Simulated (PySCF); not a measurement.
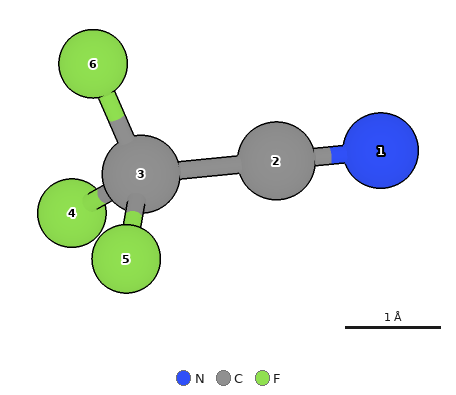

Figure 1. The input geometry (ball-and-stick view, seen at a tilt; atoms are numbered from 1 in the order of the input). Bond lengths as drawn: C–C 1.48 Å, C–F 1.34 Å and C–N 1.14 Å.

Run report: C2F3N, geometry relaxation

System: C2F3N (Acetonitrile, trifluoro-), SMILES N#CC(F)(F)F.
Method: PBE0/pcSseg-1 tight geometry optimisation and Hessian, gas phase (PySCF 2.14.0).

### The input
```
{"job": {"xc": "PBE0", "basis": "pcSseg-1", "grid": 2, "temperatures": [200, 350], "kind": "geom"}, "charge": 0, "multiplicity": 1}
N      2.176237     0.029962    -0.001688
C      1.037945     0.015045    -0.008407
C     -0.439046    -0.004425    -0.017011
F     -0.903487    -0.997972    -0.779211
F     -0.925884    -0.175303     1.214873
F     -0.933274     1.140654    -0.494854
```

The first line tells a small driver script what to run in PySCF; the rest is the geometry in Å.

Launched with:
```bash
OMP_NUM_THREADS=1 python <driver script> task.json out
```

### Log
```
step   0  E = -11700.6673169 eV  max force = 1.58985
step   1  E = -11700.6858346 eV  max force = 0.33722
step   2  E = -11700.6876625 eV  max force = 0.05044
step   3  E = -11700.6876858 eV  max force = 0.00776
step   4  E = -11700.6876867 eV  max force = 0.00059
step   5  E = -11700.6876867 eV  max force = 0.00059
step   6  E = -11700.6876867 eV  max force = 0.00060
harmonic wavenumbers (cm-1): 196.2 196.7 471.8 472.3 529.0 638.0 638.2 828.7 1246.8 1247.8 1263.9 2418.6
```

### Trajectory as extended XYZ (Å, eV, eV/Å), 7 frames, from step=0 to step=6
```
6
Properties=species:S:1:pos:R:3:forces:R:3 step=0 energy=-11700.66732
N     2.1762    0.0300   -0.0017    1.4275   0.0187   0.0083
C     1.0379    0.0150   -0.0084   -1.5898  -0.0208  -0.0095
C    -0.4390   -0.0044   -0.0170   -0.9108  -0.0189  -0.0018
F    -0.9035   -0.9980   -0.7792    0.3567   0.1778   0.1283
F    -0.9259   -0.1753    1.2149    0.3570   0.0362  -0.2074
F    -0.9333    1.1407   -0.4949    0.3594  -0.1930   0.0820
6
Properties=species:S:1:pos:R:3:forces:R:3 step=1 energy=-11700.68583
N     2.1700    0.0300   -0.0024    0.0093  -0.0001   0.0009
C     1.0209    0.0147   -0.0081    0.0335  -0.0001   0.0018
C    -0.4588   -0.0049   -0.0167    0.3372   0.0088  -0.0030
F    -0.8887   -0.9998   -0.7811   -0.1266  -0.0054  -0.0001
F    -0.9121   -0.1752    1.2179   -0.1260  -0.0034  -0.0001
F    -0.9186    1.1433   -0.4958   -0.1274   0.0003   0.0004
6
Properties=species:S:1:pos:R:3:forces:R:3 step=2 energy=-11700.68766
N     2.1745    0.0298   -0.0020   -0.0339  -0.0002   0.0004
C     1.0250    0.0149   -0.0083    0.0504   0.0012   0.0000
C    -0.4532   -0.0047   -0.0170   -0.0216  -0.0021   0.0019
F    -0.8935   -0.9980   -0.7795    0.0021  -0.0145  -0.0126
F    -0.9165   -0.1750    1.2153    0.0011  -0.0026   0.0185
F    -0.9238    1.1409   -0.4948    0.0018   0.0182  -0.0082
6
Properties=species:S:1:pos:R:3:forces:R:3 step=3 energy=-11700.68769
N     2.1743    0.0299   -0.0021    0.0045   0.0002   0.0006
C     1.0252    0.0148   -0.0082   -0.0078  -0.0002   0.0005
C    -0.4536   -0.0047   -0.0169   -0.0008   0.0008  -0.0012
F    -0.8934   -0.9984   -0.7799    0.0016   0.0036   0.0027
F    -0.9165   -0.1751    1.2159    0.0010   0.0003  -0.0048
F    -0.9235    1.1414   -0.4951    0.0014  -0.0046   0.0022
6
Properties=species:S:1:pos:R:3:forces:R:3 step=4 energy=-11700.68769
N     2.1743    0.0298   -0.0021    0.0002   0.0001   0.0006
C     1.0251    0.0149   -0.0082   -0.0003   0.0001   0.0002
C    -0.4536   -0.0047   -0.0169    0.0004  -0.0003   0.0003
F    -0.8934   -0.9983   -0.7798    0.0002   0.0001  -0.0006
F    -0.9164   -0.1751    1.2158   -0.0004  -0.0002  -0.0003
F    -0.9236    1.1414   -0.4950    0.0000   0.0002  -0.0002
6
Properties=species:S:1:pos:R:3:forces:R:3 step=5 energy=-11700.68769
N     2.1743    0.0298   -0.0021    0.0002   0.0001   0.0006
C     1.0251    0.0149   -0.0082   -0.0003   0.0001   0.0002
C    -0.4536   -0.0047   -0.0169    0.0004  -0.0003   0.0003
F    -0.8934   -0.9983   -0.7798    0.0002   0.0001  -0.0006
F    -0.9164   -0.1751    1.2158   -0.0004  -0.0002  -0.0003
F    -0.9236    1.1414   -0.4950    0.0000   0.0002  -0.0002
6
Properties=species:S:1:pos:R:3:forces:R:3 step=6 energy=-11700.68769
N     2.1743    0.0299   -0.0021    0.0000   0.0001   0.0006
C     1.0251    0.0149   -0.0082    0.0000   0.0001   0.0003
C    -0.4536   -0.0047   -0.0169    0.0000   0.0000  -0.0001
F    -0.8934   -0.9983   -0.7798    0.0003   0.0001  -0.0004
F    -0.9165   -0.1751    1.2158   -0.0003  -0.0003  -0.0003
F    -0.9236    1.1414   -0.4950    0.0001   0.0000  -0.0001
```

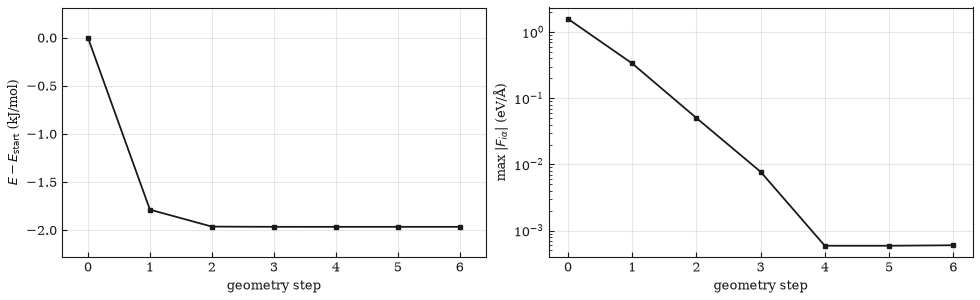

Figure 2. Progress of the relaxation, step by step (steps are counted from 0). The largest move after the best rigid fit is that of C3, 0.015 Å. By element the largest moves are C 0.015 Å, F 0.010 Å, N 0.002 Å. Among the contacts that change: N1–C2 1.138 → 1.149 Å, C3–F4 1.336 → 1.328 Å. After 6 geometry steps the energy has fallen by 1.97 kJ/mol. Largest force component: 1.6 eV/Å at the start, 0.0006 eV/Å at the end. (Atoms are counted from 1 in the order of the input.)

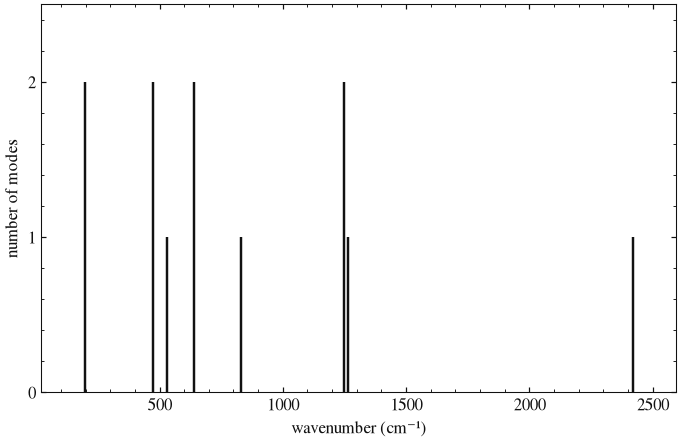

Figure 3. Harmonic vibrational wavenumbers from the force constants; neighbouring modes closer than 10 cm⁻¹ are counted in one stick. 12 modes from 196 to 2419 cm⁻¹, none imaginary.

### Summary

| quantity | value |
| --- | --- |
| outcome | converged |
| wavenumbers, lowest and highest | 196 and 2419 cm⁻¹ |
| hardware | 1 CPU thread, shared host |
| wall time | 2 min |
| peak memory | 0.54 GiB |

Hardware: one thread of AMD EPYC 9R14. The machine was shared with other jobs.
